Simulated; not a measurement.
# H₅NO₂Si: what the fields show

Input file:

```
crystal:
  periodic: [false, false, false]
  atoms:
    - {symbol: N, position_ang: [-1.209105, 0.242119, -0.190171]}
    - {symbol: Si, position_ang: [0.501233, 0.276407, -0.077800]}
    - {symbol: O, position_ang: [1.073396, -0.897206, -1.068961]}
    - {symbol: O, position_ang: [0.883089, 0.128262, 1.509486]}
    - {symbol: H, position_ang: [-1.761158, 0.802496, 0.439846]}
    - {symbol: H, position_ang: [-1.647789, 0.188543, -1.095902]}
    - {symbol: H, position_ang: [1.206132, 1.497163, -0.511570]}
    - {symbol: H, position_ang: [0.635575, -1.749252, -1.034269]}
    - {symbol: H, position_ang: [0.407126, -0.534832, 2.012142]}
basis:
  gaussian: {orbitals: def2-TZVPP}
hamiltonian: {xc: pbe0, dispersion: d4}
output: {orbitals: {seedname: orbitals}}
```

Run with:

```sh
dft run in.yaml --threads 2 --pin off --events-out ev --progress --plain --max-ram 22528MiB --backend cpu
```

Geometry: PBE0-D4/def2-TZVP.

Method: RKS PBE0-D4/def2-TZVPP.

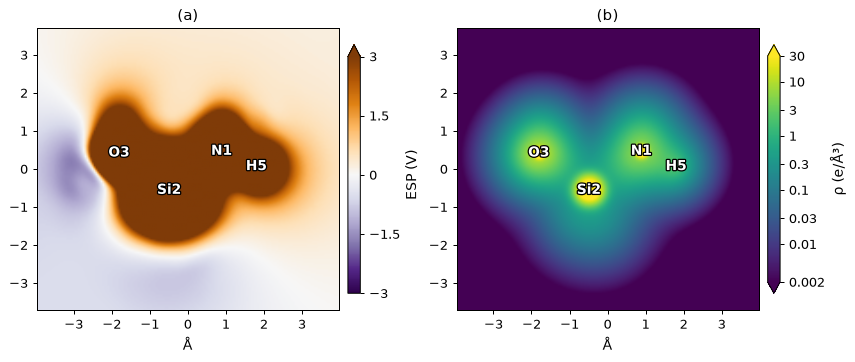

Figure 1. (a) electrostatic potential; (b) electron density on the plane of atoms N1, Si2 and O3.

Q: Describe what can be read from this map.

A: Atoms in the plane: N, Si, O and H. Si–O (1.64 Å): ρ is about 1.2 e/Å³ halfway. Si–N (1.71 Å): ρ at the midpoint is about 1.1 e/Å³. N–H (1.01 Å): ρ at the midpoint is about 2.9 e/Å³. In this plane, outside the dense part of the molecule, the potential is most negative (−1.7 V) near O3.

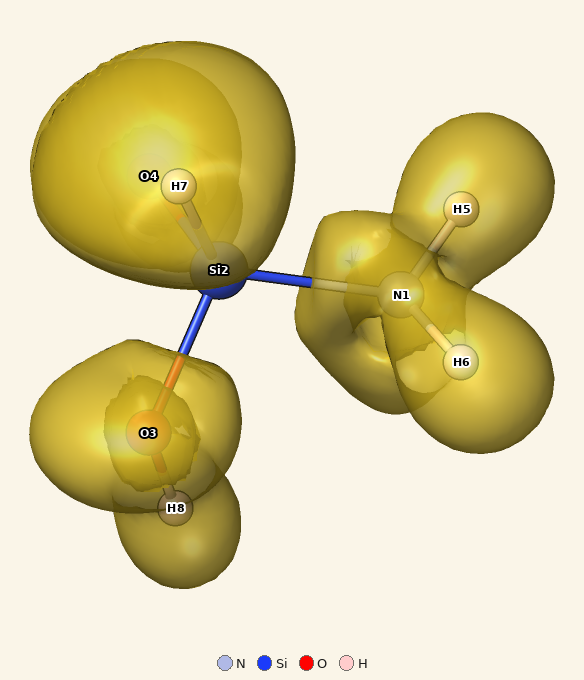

Figure 2. Isosurface of the electron localisation function at 0.75 (yellow), seen at a tilt. Core shells and regions of very low density are left out.

Q: Describe the localisation domains.

A: At this value the surface marks out one region around a hydrogen nucleus, one joined region spread over several atoms (H, N), in which their bonds and any lone pairs are merged and two joined regions spread over several atoms (H, O), in which their bonds and any lone pairs are merged. Along the contacts the grid gives the following. Si–O (1.64 Å): the ELF peaks at about 0.90 between the atoms; a shared but strongly polarised pair. Si–N (1.71 Å): the ELF peaks at about 0.90 between the atoms, as expected for a shared but strongly polarised pair.

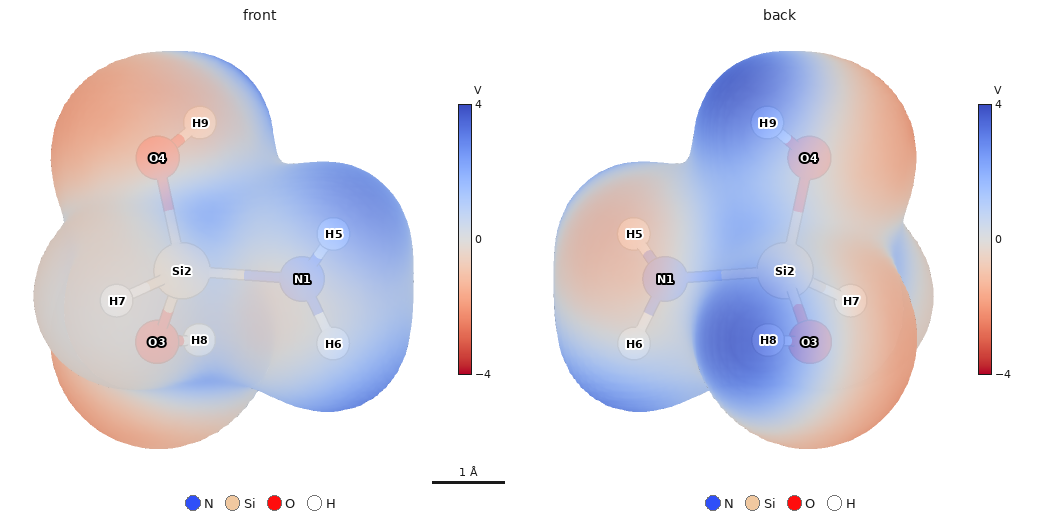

Figure 3. The molecular electrostatic potential painted on the density surface at 0.004 e/bohr³, seen from the front and from behind; red is negative and blue positive.

Q: Where is the surface potential most negative and most positive?

A: The most negative region (about −1.7 V, or −39 kcal/mol for a unit charge) lies over O3 and O4, the most positive (about +3.4 V, or +78 kcal/mol for a unit charge) over H8 and H9.

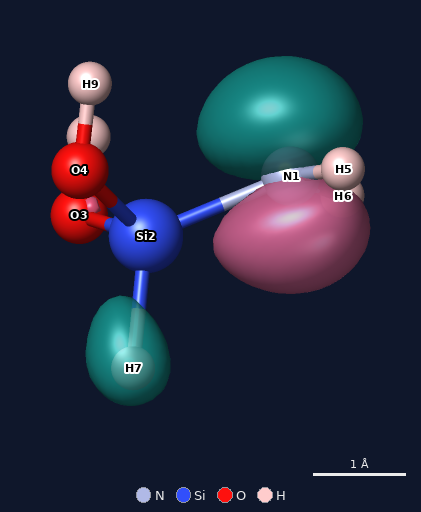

Figure 4. The HOMO at ±0.2 Å⁻³ᐟ² (teal and pink are the two phases), seen from one side.

Q: What is the character of this orbital?

A: It lies mainly on N1 (about 65 %), Si2 (about 15 %) and H7 (about 5 %); largely a lone pair of N1. Its energy is −7.77 eV.

The PBE0-D4/def2-TZVPP single point behind this (9 atoms in its input) took 2.4 s (wall time) on 2 threads of AMD EPYC 7R13. The host was shared, and the program was a development build.
